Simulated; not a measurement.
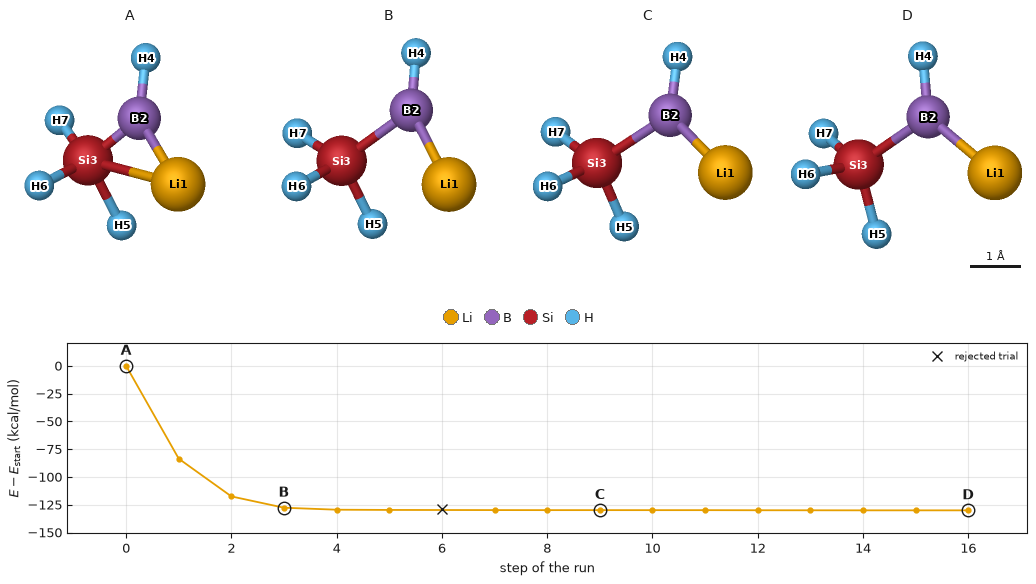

Frames of a relaxation of LiBSiH₄, marked on the history of the run. Style: ball-and-stick. Shown from a free direction.

Theory: RKS PBE-D4/def2-SVP. Settings: force threshold 0.03 eV/Å; at most 250 steps.

Question: What happens along the run?

Answer: The energy falls by 130.0 kcal/mol in 15 accepted moves (16 points after the start). Largest force component: 23 eV/Å at the start, 0.018 eV/Å at the end. The line search rejected the trial step at point 6 of the run, counted from 0. Li1 moves most after the best rigid fit: 0.87 Å. By element the largest moves are Li 0.87 Å, H 0.62 Å, B 0.35 Å, Si 0.26 Å. Some distances before and after: Li1–Si3 2.670 → 3.622 Å, B2–Si3 1.470 → 2.010 Å, Si3–H7 1.342 → 1.519 Å, Li1–B2 2.015 → 2.181 Å. Bond angles that change, for instance: Li1–B2–Si3 98.8° → 119.6°, B2–Si3–H7 103.2° → 122.9°, Li1–B2–H4 141.3° → 127.2°. Among other motions, groups turn about B2–Si3 by about 25°. From step 0 to 3: H7 moves most (0.58 Å), energy −127.7 kcal/mol. From step 3 to 9: Li1 moves most (0.46 Å), energy −2.16 kcal/mol. From step 9 to 16: H4 moves most (0.36 Å), energy −0.20 kcal/mol.

| step | E − E(0), kcal/mol | largest force component, eV/Å | note |
| --- | --- | --- | --- |
| 0 | 0.00 | 23.4521 |  |
| 1 | -83.56 | 9.9958 |  |
| 2 | -117.50 | 3.0911 |  |
| 3 | -127.68 | 0.7648 |  |
| 4 | -129.46 | 0.1638 |  |
| 5 | -129.67 | 0.1416 |  |
| 6 | -129.17 | 0.5414 | rejected |
| 7 | -129.80 | 0.0531 |  |
| 8 | -129.84 | 0.0747 |  |
| 9 | -129.85 | 0.0358 |  |
| 10 | -129.86 | 0.0464 |  |
| 11 | -129.86 | 0.2487 |  |
| 12 | -129.95 | 0.1158 |  |
| 13 | -129.98 | 0.0334 |  |
| 14 | -130.03 | 0.0367 |  |
| 15 | -130.04 | 0.0290 |  |
| 16 | -130.04 | 0.0182 |  |

The run behind this (7 atoms in its input) took 21 s (wall time) on 2 threads of Arm Neoverse V1. The command was `dft run in.yaml --threads 2 --pin off --events-out ev --progress --plain --max-ram 4352MiB`. The host was shared with other jobs. The program was a development build.
